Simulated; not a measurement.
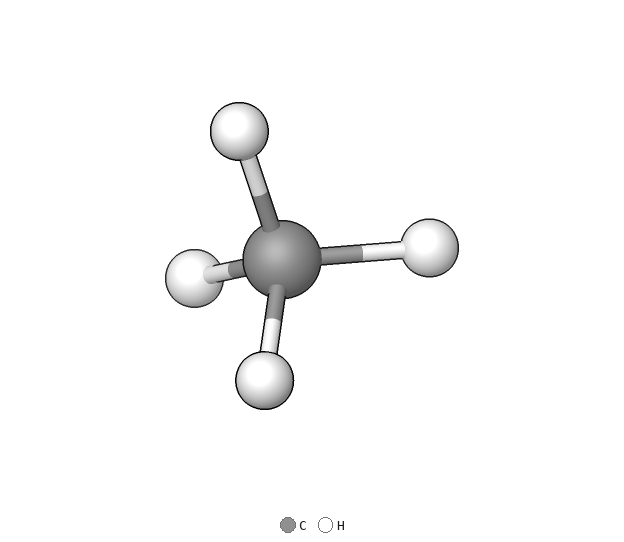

Rendered structure (ball-and-stick style). Every bond is drawn as one stick, whatever its order.

The computed structure is the end point of a PBE0-D4/def2-TZVP optimisation.

Count the atoms of each element.

CH₄, 5 atoms: 1 carbon and 4 hydrogen.

Which point group does it belong to?

Td.

How many sets of symmetry-equivalent atoms are there?

2: 1 C, 4 H.

How many bonds of each kind are drawn?

4 C–H. Sticks follow a distance rule.

The parts below concern this one geometry. Atoms keep their numbers from picture to picture.

Geometry

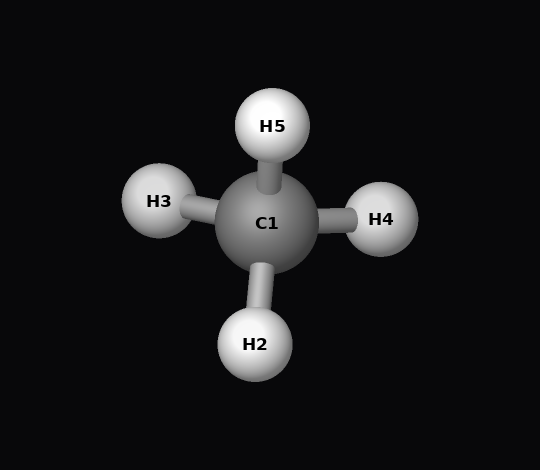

Numbered structure.

Which atoms are bonded, and how long are the bonds?

| bond | length (Å) |
| --- | --- |
| C1–H2 | 1.090 |
| C1–H3 | 1.090 |
| C1–H4 | 1.090 |
| C1–H5 | 1.090 |

Electronic properties

Properties computed with RKS PBE0-D4/def2-TZVP.

Estimate the harmonic zero-point energy.

117.4 kJ/mol.

Charges

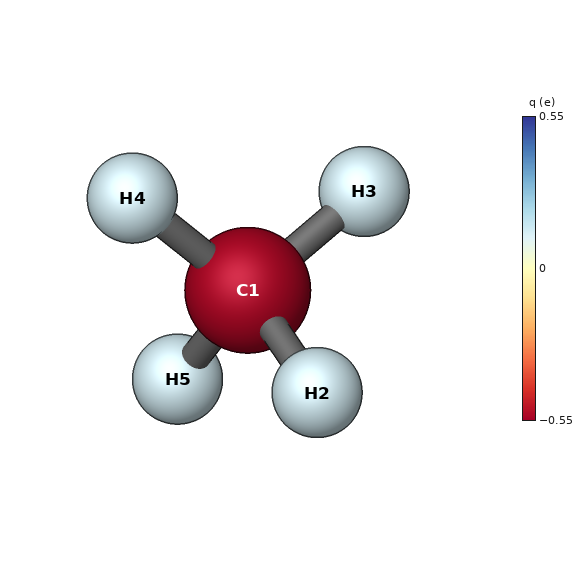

Atoms are coloured by their Mulliken charges. Properties computed with RKS PBE0-D4/def2-TZVP.

List the Mulliken charges.

```json
{"atom": "C1", "value (e)": "−0.53"}
{"atom": "H2", "value (e)": "0.13"}
{"atom": "H3", "value (e)": "0.13"}
{"atom": "H4", "value (e)": "0.13"}
{"atom": "H5", "value (e)": "0.13"}
```

Vibrations

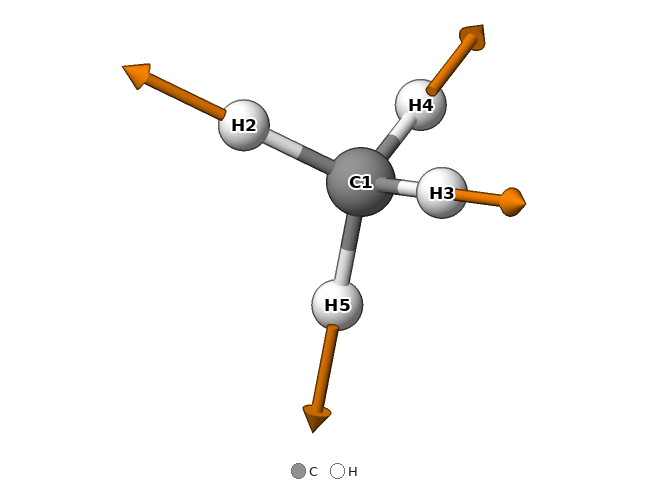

The arrows show one normal mode. Harmonic vibrations computed with RKS PBE0-D4/def2-TZVP at a stationary point of the same level.

What kind of motion is it?

Mostly in-phase stretching of 4 C–H bonds.

At what wavenumber does it lie?

3047 cm⁻¹; it is mode 6 of 9 counted from the lowest.

Mulliken values depend strongly on the basis set and can even reverse the polarity of a bond.

Wall times with 5 atoms in the input: PBE0-D4/def2-TZVP relaxation, 0.6 s; PBE0-D4/def2-TZVP vibrational analysis, 3 s. They ran on 4 threads of Arm Neoverse V2. Launch command: `dft run in.yaml --threads 4 --pin off --events-out ev --progress --plain --max-ram 9574MiB`. This isn't a like-for-like benchmark. The hosts were shared, so the times are rough. The program was a development build.
